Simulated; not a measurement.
# Optical response of MgCd2P2 (model structure)

What colour and refractive index does MgCd2P2 (model structure) have at this level of theory? The cell was made here by substitution or stacking, whether or not such a phase is known. It was built so: All As replaced by P and Ca replaced by Mg in the P-3m1 structure of CaCd2As2.

Main program and level: unnamed code; DFT, PBE, plane-wave PAW, default files, scalar-relativistic, independent-particle optical response without local fields.

## Step 1: The structure

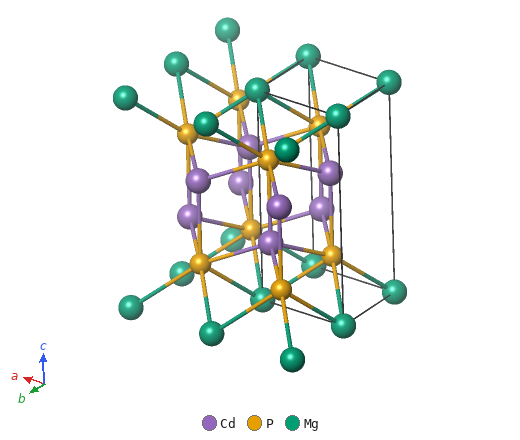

The cell as given, from a free direction (cadmium purple, phosphorus orange, magnesium teal). 2×2×1 cells are drawn. Bonds to atoms that aren't drawn are left out. Some periodic images of atoms are drawn too.

## Step 2: Relaxation

The structure was built or cut out here, so it is relaxed before any spectrum is computed.

This step: DFT, PBE, plane-wave PAW, default files, scalar-relativistic, relaxation.

Input file input.yaml:

```yaml
crystal:
  lattice:
    - [4.05886026, 0.0, 0.0]
    - [-2.02943013, 3.51507609, 0.0]
    - [0.0, 0.0, 6.64059487]
  atoms:
    - { symbol: Cd, position: [0.66666667, 0.33333333, 0.3669] }
    - { symbol: Cd, position: [0.33333333, 0.66666667, 0.6331] }
    - { symbol: P, position: [0.66666667, 0.33333333, 0.7618] }
    - { symbol: P, position: [0.33333333, 0.66666667, 0.2382] }
    - { symbol: Mg, position: [0.0, 0.0, 0.0] }
kpoints:
  mp_grid: { grid: [6, 6, 4] }
scf:
  occupations: { method: fermi_dirac, width: 0.05 }
hamiltonian:
  xc: pbe
  pseudopotentials: { kind: paw }
output:
  forces: true
  stress: true
relax:
  f_tol: 0.02
  max_steps: 50
  cell: {}
```

Run with:

```bash
> dft run input.yaml --threads 4 --pin off --max-ram 8192MiB --backend cpu --events-out ev --progress --plain --runs-dir out
```

Numbers of over 12 decimals in the logs are rounded to 6 here.

Output:

```text
Engine: dft, x86_64-unknown-linux-gnu
Pseudopotentials: kind: paw
Pseudopotential: Cd, paw, valence charge 20, recommended cutoff 420 eV (normal), Cd.paw
Pseudopotential: P, paw, valence charge 5, recommended cutoff 420 eV (normal), P.paw
Pseudopotential: Mg, paw, valence charge 10, recommended cutoff 420 eV (normal), Mg.paw
Functional definition: PBE
  parameter kappa = 0.804
  parameter beta = 0.066725
  exchange = pbe_x(kappa = kappa, mu = beta*pi^2/3)
  correlation = pbe_c(beta = beta)
Crystal: 5 atoms, lattice volume = 94.743 Å³
Basis set: ecut = 420 eV, 1811 PW (Γ), exchange–correlation on 60×60×90 points (8 copies of the dense FFT grid, shifted against one another)
Bands: 36, of which v1, the nominal top of the filled ones, is band 30 counted from 1 (29 counted from 0)
Symmetry: 12 space group operations
Space group: P-3m1 (ITA 164), of the structure as read, at distance tolerance 4.6e-5 Å
k-points: 24 of 144
Non-local potential: Cd, projectors of the file, l = 0: 3, l = 1: 2, l = 2: 2, l = 3: 1
Non-local potential: P, projectors of the file, l = 0: 2, l = 1: 2, l = 2: 2
Non-local potential: Mg, projectors of the file, l = 0: 3, l = 1: 2, l = 2: 1
PAW form: soft (Blöchl's): semilocal exchange-correlation on the pseudo side does not see the compensation charge
PAW one-centre angular grid: Cd, 590 points (default); XC on 64 Gauss nodes
PAW one-centre angular grid: P, 110 points (default); XC on 64 Gauss nodes
PAW one-centre angular grid: Mg, 110 points (default); XC on 64 Gauss nodes
Initial density: superposition of atomic densities (neutral atoms: chi_scale 0, normalization atom), corrected by the library's trained network
Initial wavefunctions: pseudopotential atomic-orbital guess
Functional: x = pbe(κ = 0.804, μ = 0.219515), c = pbe(β = 0.066725)
SCF iter   1: F=—  HF=-19944.642481 eV  |F-HF|=—  |Δ(HF+E_count)|=         —  Δρ=1.38e-3  dr2=4.15e-3  ethr=1.77e-3  ⟨swp⟩=7.2  Hψ=3599  notcnv=0
preconditioner: auto → Resta (q_TF=auto, 2.528 Å⁻¹)  ε∞=5.4  [insulator: Δε(μ)=0.654 eV  Ē_g=10.878 eV  σ=0.050 eV  W_gap=1.00  n_scr=22 (ndim 8)  ℏωp=22.9 eV  f_vac=0.012  D(μ)=0.00/eV (n_scr^D=0)  ε∞_Penn≈5.4]
SCF iter   2: F=—  HF=-19944.643229 eV  |F-HF|=—  |Δ(HF+E_count)|=   7.48e-4  Δρ=6.67e-4  dr2=5.91e-4  ethr=6.92e-6  ⟨swp⟩=2.4  Hψ=1581  notcnv=0  defer=7
SCF iter   3: F=—  HF=-19944.643216 eV  |F-HF|=—  |Δ(HF+E_count)|=   1.30e-5  Δρ=2.58e-4  dr2=7.48e-5  ethr=9.85e-7  ⟨swp⟩=2.0  Hψ=1123  notcnv=0  defer=7
SCF iter   4: F=—  HF=-19944.643272 eV  |F-HF|=—  |Δ(HF+E_count)|=   5.55e-5  Δρ=8.29e-5  dr2=5.61e-6  ethr=1.25e-7  ⟨swp⟩=2.0  Hψ=1477  notcnv=0  defer=7
SCF iter   5: F=—  HF=-19944.643271 eV  |F-HF|=—  |Δ(HF+E_count)|=   3.33e-7  Δρ=2.56e-5  dr2=5.27e-7  ethr=9.35e-9  ⟨swp⟩=2.0  Hψ=1510  notcnv=0  defer=7
SCF iter   6: F=-19944.643271 eV  HF=-19944.643271 eV  |F-HF|=1.85e-8  |Δ(HF+E_count)|=   1.68e-7  Δρ=8.60e-6  dr2=5.42e-8  ethr=1.67e-10  ⟨swp⟩=5.0  Hψ=2921  notcnv=0
SCF 1 converged in 6 iterations: F = -19944.643271 eV  dr2 = 5.42e-8
  greatest PAW one-centre occupation: 1.000 electrons in one spin orbital (limit 2), on the Cd atom at site 1 (counted from 0), in its partial waves of l = 0
relax step   1: F+E_penalty+E_count = -19944.64327139 eV  Δ(F+E_penalty+E_count) = +0.000e0 eV  max|allowed force component| = 1.681e0 eV/Å  Δτ_max = 0.0000 Å  P = +11.211 GPa  Ω = 94.743 Å³  (6 SCF iters, dr2 threshold 1.00e-7 eV, accepted)
Crystal: 5 atoms, lattice volume = 104.930 Å³
Basis set: ecut = 420 eV, 2045 PW (Γ), exchange–correlation on 60×60×90 points (8 copies of the dense FFT grid, shifted against one another)
Initial density: handed on by an earlier stage of this run
Initial wavefunctions: those handed on with the density
iter 1 solved again at ethr=1.90e-4 eV; its pass at ethr=3.10e-3 eV (dr2=1.14e-1 eV) is discarded
SCF iter   1: F=—  HF=-19945.171546 eV  |F-HF|=—  |Δ(HF+E_count)|=         —  Δρ=8.66e-3  dr2=1.16e-1  ethr=1.90e-4  ⟨swp⟩=1.7  Hψ=4804  notcnv=0
preconditioner: auto → Resta (q_TF=auto, 2.486 Å⁻¹)  ε∞=5.4  [insulator: Δε(μ)=0.483 eV  Ē_g=10.339 eV  σ=0.050 eV  W_gap=0.98  n_scr=22 (ndim 8)  ℏωp=21.7 eV  f_vac=0.031  D(μ)=0.04/eV (n_scr^D=0)  ε∞_Penn≈5.4]
SCF iter   2: F=—  HF=-19945.143670 eV  |F-HF|=—  |Δ(HF+E_count)|=   2.79e-2  Δρ=3.61e-3  dr2=1.83e-2  ethr=1.90e-4  ⟨swp⟩=2.3  Hψ=1351  notcnv=0
SCF iter   3: F=—  HF=-19945.141050 eV  |F-HF|=—  |Δ(HF+E_count)|=   2.62e-3  Δρ=1.30e-3  dr2=2.21e-3  ethr=3.04e-5  ⟨swp⟩=2.0  Hψ=1141  notcnv=0
SCF iter   4: F=—  HF=-19945.141661 eV  |F-HF|=—  |Δ(HF+E_count)|=   6.11e-4  Δρ=4.07e-4  dr2=2.77e-4  ethr=3.68e-6  ⟨swp⟩=2.1  Hψ=1227  notcnv=0
SCF iter   5: F=—  HF=-19945.141889 eV  |F-HF|=—  |Δ(HF+E_count)|=   2.28e-4  Δρ=1.35e-4  dr2=2.42e-5  ethr=4.62e-7  ⟨swp⟩=2.0  Hψ=1235  notcnv=0
SCF iter   6: F=—  HF=-19945.141925 eV  |F-HF|=—  |Δ(HF+E_count)|=   3.52e-5  Δρ=3.42e-5  dr2=2.84e-6  ethr=4.04e-8  ⟨swp⟩=2.1  Hψ=1267  notcnv=0
SCF iter   7: F=-19945.141928 eV  HF=-19945.141928 eV  |F-HF|=1.02e-7  |Δ(HF+E_count)|=   3.10e-6  Δρ=8.44e-6  dr2=1.00e-7  ethr=8.33e-10  ⟨swp⟩=5.1  Hψ=2965  notcnv=0
SCF 2 converged in 7 iterations: F = -19945.141928 eV  dr2 = 1.00e-7
relax step   2: F+E_penalty+E_count = -19945.14192775 eV  Δ(F+E_penalty+E_count) = -4.987e-1 eV  max|allowed force component| = 2.563e-1 eV/Å  Δτ_max = 0.1413 Å  P = -0.094 GPa  Ω = 104.930 Å³  energy of the carried Pulay correction = -2.657e-3 eV  (7 SCF iters, dr2 threshold 5.00e-7 eV, accepted)
Crystal: 5 atoms, lattice volume = 105.757 Å³
Basis set: ecut = 420 eV, 2069 PW (Γ), exchange–correlation on 60×60×90 points (8 copies of the dense FFT grid, shifted against one another)
iter 1 solved again at ethr=8.84e-6 eV; its pass at ethr=3.10e-3 eV (dr2=5.30e-3 eV) is discarded
SCF iter   1: F=—  HF=-19945.170867 eV  |F-HF|=—  |Δ(HF+E_count)|=         —  Δρ=2.42e-3  dr2=5.50e-3  ethr=8.84e-6  ⟨swp⟩=2.1  Hψ=4557  notcnv=0
preconditioner: auto → Resta (q_TF=auto, 2.482 Å⁻¹)  ε∞=5.5  [insulator: Δε(μ)=0.456 eV  Ē_g=10.236 eV  σ=0.050 eV  W_gap=0.97  n_scr=22 (ndim 8)  ℏωp=21.7 eV  f_vac=0.020  D(μ)=0.02/eV (n_scr^D=0)  ε∞_Penn≈5.5]
SCF iter   2: F=—  HF=-19945.170271 eV  |F-HF|=—  |Δ(HF+E_count)|=   5.97e-4  Δρ=1.37e-3  dr2=1.75e-3  ethr=8.84e-6  ⟨swp⟩=1.7  Hψ=897  notcnv=0
SCF iter   3: F=—  HF=-19945.170065 eV  |F-HF|=—  |Δ(HF+E_count)|=   2.05e-4  Δρ=2.34e-4  dr2=8.72e-5  ethr=2.91e-6  ⟨swp⟩=2.0  Hψ=1238  notcnv=0
SCF iter   4: F=—  HF=-19945.170116 eV  |F-HF|=—  |Δ(HF+E_count)|=   5.03e-5  Δρ=9.96e-5  dr2=8.22e-6  ethr=1.45e-7  ⟨swp⟩=2.0  Hψ=1301  notcnv=0
SCF iter   5: F=—  HF=-19945.170116 eV  |F-HF|=—  |Δ(HF+E_count)|=   8.73e-8  Δρ=3.54e-5  dr2=1.09e-6  ethr=1.37e-8  ⟨swp⟩=2.0  Hψ=1496  notcnv=0
SCF iter   6: F=-19945.170116 eV  HF=-19945.170116 eV  |F-HF|=2.73e-8  |Δ(HF+E_count)|=   2.27e-7  Δρ=5.97e-6  dr2=4.95e-8  ethr=8.33e-10  ⟨swp⟩=4.3  Hψ=2786  notcnv=0
SCF 3 converged in 6 iterations: F = -19945.170116 eV  dr2 = 4.95e-8
relax step   3: F+E_penalty+E_count = -19945.17011609 eV  Δ(F+E_penalty+E_count) = -2.819e-2 eV  max|allowed force component| = 4.805e-2 eV/Å  Δτ_max = 0.0579 Å  P = -0.464 GPa  Ω = 105.757 Å³  energy of the carried Pulay correction = -2.861e-3 eV  (6 SCF iters, dr2 threshold 5.00e-7 eV, accepted)
[...]
relax step   4: F+E_penalty+E_count = -19945.17269828 eV  Δ(F+E_penalty+E_count) = -2.582e-3 eV  max|allowed force component| = 1.912e-2 eV/Å  Δτ_max = 0.0087 Å  P = -0.084 GPa  Ω = 104.974 Å³  energy of the carried Pulay correction = -2.668e-3 eV  (5 SCF iters, dr2 threshold 5.00e-7 eV, accepted)
[...]
relax step   5: F+E_penalty+E_count = -19945.17305003 eV  Δ(F+E_penalty+E_count) = -3.517e-4 eV  max|allowed force component| = 4.118e-3 eV/Å  Δτ_max = 0.0033 Å  P = +0.015 GPa  Ω = 104.734 Å³  energy of the carried Pulay correction = -2.608e-3 eV  (5 SCF iters, dr2 threshold 1.06e-7 eV, accepted)
Basis set: ecut = 420 eV, 1997 PW (Γ), exchange–correlation on 60×60×96 points (8 copies of the dense FFT grid, shifted against one another)
Initial wavefunctions: pseudopotential atomic-orbital guess (no wavefunctions were taken with the density)
iter 1 solved again at ethr=8.05e-8 eV; its pass at ethr=3.10e-3 eV (dr2=4.83e-5 eV) is discarded
SCF iter   1: F=—  HF=-19945.175609 eV  |F-HF|=—  |Δ(HF+E_count)|=         —  Δρ=1.88e-4  dr2=6.03e-6  ethr=8.05e-8  ⟨swp⟩=4.1  Hψ=5935  notcnv=0
preconditioner: auto → Resta (q_TF=auto, 2.486 Å⁻¹)  ε∞=5.5  [insulator: Δε(μ)=0.481 eV  Ē_g=10.259 eV  σ=0.050 eV  W_gap=0.98  n_scr=22 (ndim 8)  ℏωp=21.8 eV  f_vac=0.019  D(μ)=0.01/eV (n_scr^D=0)  ε∞_Penn≈5.5]
SCF iter   2: F=—  HF=-19945.175629 eV  |F-HF|=—  |Δ(HF+E_count)|=   2.00e-5  Δρ=8.91e-5  dr2=1.55e-6  ethr=1.00e-8  ⟨swp⟩=2.0  Hψ=1412  notcnv=0
SCF iter   3: F=—  HF=-19945.175637 eV  |F-HF|=—  |Δ(HF+E_count)|=   8.02e-6  Δρ=2.40e-5  dr2=1.07e-7  ethr=2.58e-9  ⟨swp⟩=2.2  Hψ=1247  notcnv=0
SCF iter   4: F=—  HF=-19945.175637 eV  |F-HF|=—  |Δ(HF+E_count)|=   3.64e-7  Δρ=1.81e-6  dr2=1.79e-9  ethr=1.79e-10  ⟨swp⟩=2.0  Hψ=1307  notcnv=0
SCF iter   5: F=—  HF=-19945.175637 eV  |F-HF|=—  |Δ(HF+E_count)|=   2.38e-9  Δρ=4.43e-7  dr2=3.80e-10  ethr=2.98e-12  ⟨swp⟩=2.6  Hψ=1464  notcnv=0
SCF iter   6: F=—  HF=-19945.175637 eV  |F-HF|=—  |Δ(HF+E_count)|=  2.84e-10  Δρ=1.67e-7  dr2=5.45e-11  ethr=1.00e-12  ⟨swp⟩=2.0  Hψ=1104  notcnv=0
SCF iter   7: F=-19945.175637 eV  HF=-19945.175637 eV  |F-HF|=3.64e-12  |Δ(HF+E_count)|=  6.18e-11  Δρ=2.49e-8  dr2=6.62e-13  ethr=1.00e-12  ⟨swp⟩=4.6  Hψ=2749  notcnv=0
SCF 6 converged in 7 iterations: F = -19945.175637 eV  dr2 = 6.62e-13
relax step   6: F+E_penalty+E_count = -19945.17563721 eV  Δ(F+E_penalty+E_count) = -2.587e-3 eV  max|allowed force component| = 4.155e-3 eV/Å  Δτ_max = 0.0000 Å  P = +0.020 GPa  Ω = 104.734 Å³  stress off target by 2.95e-2 GPa  SCF on the basis re-selected at this cell (its energy is not comparable with the rows above)  (7 SCF iters)
basis re-selected at this cell: Δ(F+E_penalty+E_count) = -2.587e-3 eV, ΔP = +0.005 GPa vs the last step (what re-selecting the basis moved, of the pressure what is left beyond the Pulay correction that the steps carried, after the strain that the cell walked since its last selection, with what the two solves' SCF thresholds leave and, on support functions, any second-order correction that the steps lacked; it is no measure of the basis error at this ecutwfc). The dense FFT grid was sized anew with the basis: this SCF ran on 30×30×48 points, the steps before it on 30×30×45, so part of this shift can come from that change (see relax.cell in the input reference). [rest of the remark cut]
SCF converged after 7 iterations
Free energy (F): -19945.175637 eV
Harris-Foulkes:  -19945.175637 eV  (|F-HF|=3.64e-12)
Internal energy: -19945.175403 eV  (E = F + TS)
E sigma→0 (E₀):  -19945.175520 eV
Entropy (-TS):   -0.000234 eV (-0.047 meV/atom)
Fermi energy:    9.722653 eV
--- Per-component energies (eV) ---
  E_band       = -1259.269467
  E_kinetic    = 1224.049426
  E_local      = -9348.096132  (includes V_loc(G=0)·N_el)
  E_nonlocal   = 228.887302
  E_hartree    = 4180.543626
  E_xc         = -505.687490
  E_vxc        = -602.623137  (∫ρ·V_xc dr)
  E_paw        = -9596.976283  (= ΣΔE_a)
  E_vpaw       = -1122.574234  (= ΣTr[D̂ρ^β])
  E_aug_tail   = 0.000029  (compensation charges beyond the density's cutoff)
  E_ewald      = -6127.895881
  E_smearing   = -0.000234  (= −TS)
  E_closure    = 0.000000  (closes the sum)
  Σ components = -19945.175637   (vs F -19945.175637, Δ=0.00e0)
--- Forces (eV/Å), atoms counted from 1 ---
  atom   1  Cd    -0.00000000     0.00000000     0.00415538
  atom   2  Cd    -0.00000000    -0.00000000    -0.00415538
  atom   3  P     -0.00000000     0.00000000     0.00326342
  atom   4  P      0.00000000    -0.00000000    -0.00326342
  atom   5  Mg    -0.00000000    -0.00000000     0.00000000
  max |Σ_I F_I| component: 1.85e-17 eV/Å
--- Stress (GPa, compression-positive) ---
        0.029540      -0.000000       0.000000
       -0.000000       0.029540       0.000000
        0.000000       0.000000       0.000118
  P = ⅓ Tr σ = 0.0197 GPa (0.197 kbar)
--- Relaxed structure (5 steps of the walk, 5 accepted, 1 SCFs on fresh bases) ---
  F+E_penalty+E_count = -19945.17563721 eV   max|allowed force component| = 4.155e-3 eV/Å   (the final SCF, on the basis selected at the relaxed cell)
  cell:  # Å, volume = 104.7335 Å³
    - [4.210347, 0.0, 0]
    - [-2.105174, 3.646268, 0]
    - [0, 0, 6.822118]
  atoms:
    - { symbol: Cd, position: [0.666667, 0.333333, 0.362731] }
    - { symbol: Cd, position: [0.333333, 0.666667, 0.637269] }
    - { symbol: P, position: [0.666667, 0.333333, 0.783067] }
    - { symbol: P, position: [0.333333, 0.666667, 0.216933] }
    - { symbol: Mg, position: [0, 0, -4.1796821156820423e-19] }
```

Run time: 2.1 s. Hardware: 4 threads of AMD EPYC 9R45, shared host; peak memory 0.51 GiB; 7.2 s of CPU time.

Step by step:

```
step  energy less that of the first step (eV)  largest force component (eV/Å)  pressure (GPa)  volume (Å³)
   1                                   0.0000                          1.6809           11.21        94.74
   2                                  -0.4987                          0.2563           -0.09       104.93
   3                                  -0.5268                          0.0480           -0.46       105.76
   4                                  -0.5294                          0.0191           -0.08       104.97
   5                                  -0.5298                          0.0041            0.02       104.73
  6*                                  -0.5324                          0.0042            0.02       104.73
```

Relaxation steps marked * repeat the geometry before them on a plane-wave basis chosen anew for their cell, so energy and pressure can jump there.

The run keeps the 12 symmetry operations that it works with, so distortions that break them were not tested.

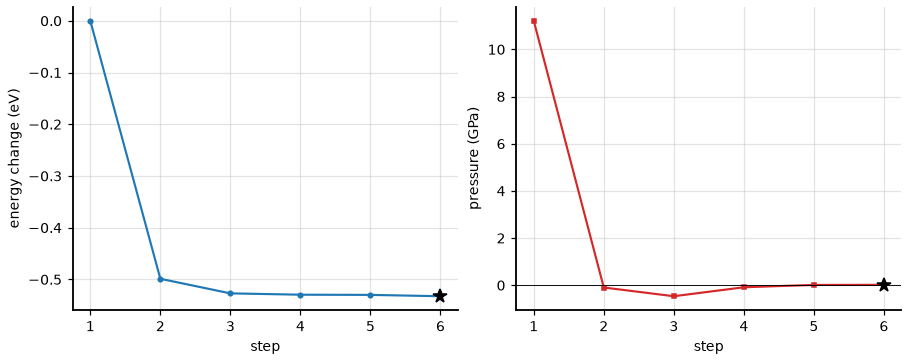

Energy and pressure along the relaxation. Stars mark steps on a basis chosen anew.

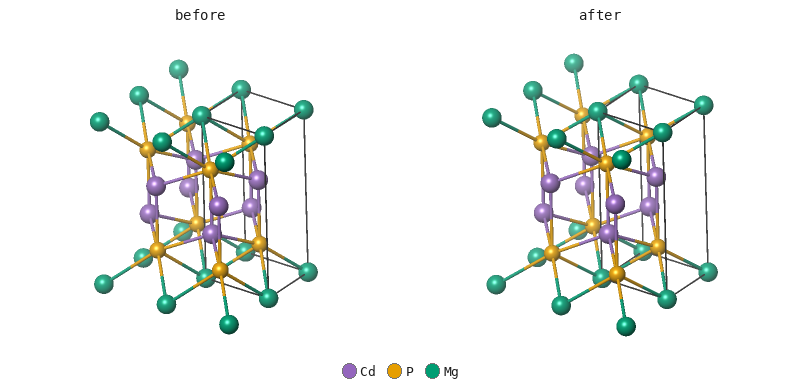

Before and after, at one scale. Bonds to atoms that aren't drawn are left out.

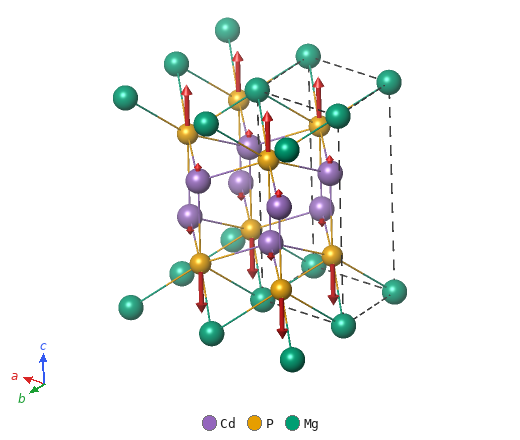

Displacements in the relaxation, exaggerated, measured against the changing cell; the longest in the cell stands for 0.15 Å. Bonds to atoms that aren't drawn are left out. 2×2×1 cells are drawn. Some periodic images of atoms are drawn too.

```
conventional cell, symmetrised  before  after   change
                         a (Å)   4.059  4.210   +3.7 %
                         b (Å)   4.059  4.210   +3.7 %
                         c (Å)   6.641  6.822   +2.7 %
              volume (Å³/atom)   18.95  20.95  +10.5 %
```

The atoms that moved most (Å, as changes of fractional coordinates times the final cell):

```
atom     dx     dy      dz  length
  P3  0.000  0.000   0.145   0.145
  P4  0.000  0.000  -0.145   0.145
 Cd2  0.000  0.000   0.028   0.028
 Cd1  0.000  0.000  -0.028   0.028
```

The relaxed structure:

```xyz
5
Lattice="4.2103 0.0000 0.0000 -2.1052 3.6463 0.0000 0.0000 0.0000 6.8221" Properties=species:S:1:pos:R:3 pbc="T T T"
Cd    2.1052    1.2154    2.4746
Cd    0.0000    2.4308    4.3475
P     2.1052    1.2154    5.3422
P     0.0000    2.4308    1.4799
Mg    0.0000    0.0000    0.0000
```

The relaxation ends with a largest force component of 0.0042 eV/Å and a pressure of 0.02 GPa.

(Part 1 of 2 ends here.)

[Logs are printed without paths, hosts, clocks, repeated set-up lines and the standing remarks that a program may print on its own settings, such as how far it seeks lower states.]

[Hosts, paths, dates, database ids (printed as entryN), source tags and the programs' standing remarks are cut or masked in the printed files.]
